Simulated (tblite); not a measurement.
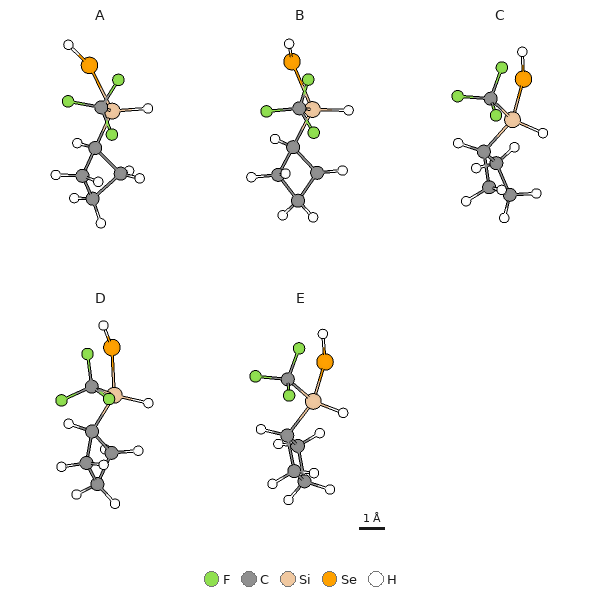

5 geometries from one relaxation of C$_{5}$H$_{9}$F$_{3}$SeSi, in shuffled order. The picture is a ball-and-stick view, seen from a free direction.

These are results of GFN2-xTB geometry optimisation, gas phase (tblite), not measurements. 

Order the frames from highest to lowest energy.

Answer. A, B, D, E, C. They are steps 0, 79, 164, 218, 282, at +98.9 kJ/mol, +9.55 kJ/mol, +5.99 kJ/mol, +2.41 kJ/mol relative to the last. An H atom moves most after the best rigid fit: 2.41 Å. By element the largest moves are H 2.41 Å, Se 1.49 Å, C 1.19 Å, F 1.11 Å, Si 0.47 Å. Among the contacts that change: H–Se 1.538 → 1.432 Å, C–Si 1.857 → 1.947 Å, C–Si 1.838 → 1.891 Å, C–F 1.384 → 1.343 Å. Bond angles that change, for instance: Si–Se–H 111.7° → 97.1°, H–C–H 117.3° → 108.5°, C–C–H 108.0° → 116.5°. Groups turn about C–Si by about 80°, C–C by about 55°, C–C by about 55°. The energy falls by 98.9 kJ/mol in 282 geometry steps. The run took 5.2 s on 1 thread of Arm Neoverse N1, with other jobs on the host.
